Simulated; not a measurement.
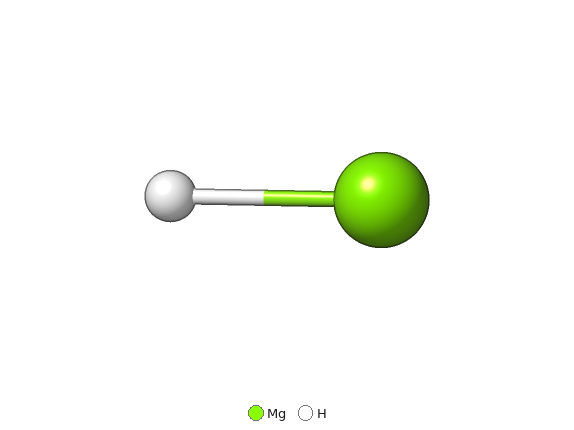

The picture shows the input geometry.

Input:

```yaml
crystal:
  periodic: [false, false, false]
  atoms:
    - {symbol: Mg, position_ang: [-0.727587, 0.213630, -0.383549]}
    - {symbol: H, position_ang: [0.757087, -0.273830, 0.387549]}
basis:
  gaussian: {orbitals: def2-SVP}
magnetization: {spin_polarized: true, initial_magnetization: 1}
hamiltonian: {xc: {name: PBE}, dispersion: d3bj}
md: {timestep: 0.5 fs, n_steps: 30, ensemble: nvt_nose_hoover, temperature: 1000, initial_velocities: maxwell_boltzmann, seed: 506}
```

Command:

```sh
dft run in.yaml --threads 2 --pin off --events-out ev --progress --plain --max-ram 32768MiB --backend cpu
```

Result (its end):

```
mean field -5453.73806302 eV, -200.4211771395 hartree, gradient 2.0e-5 eV, S^2 0.752340; 1 other end points of the search recorded, 0 dependent functions left out
the calculation of the forces begins
reference -5453.73810188 eV, -200.4211785676 hartree; 7, 6 occupied and 16, 17 virtual orbitals, 237 factors
md step    30: t =    15.00 fs  T =   922.4 K  F+E_penalty+E_count = -5453.75058362 eV  E_kin = 0.039744 eV  conserved = -5453.71109838 eV  (22 SCF iters)
Total energy: -5453.75062249 eV, -200.4216386914 hartree
Atom 0 at    -0.726936     0.213416    -0.383211 Å, force    -0.223623     0.073422    -0.116143 eV/Å
Atom 1 at     0.741390    -0.268676     0.379396 Å, force     0.223623    -0.073422     0.116143 eV/Å
Dipole moment:    -0.194896     0.063990    -0.101223 e Å
```

Self-consistency was reached.

Timing: the run behind this (2 atoms in its input) took 9 s of wall time on 2 threads of AMD EPYC 7R13. The host was shared, and the program was a development build.
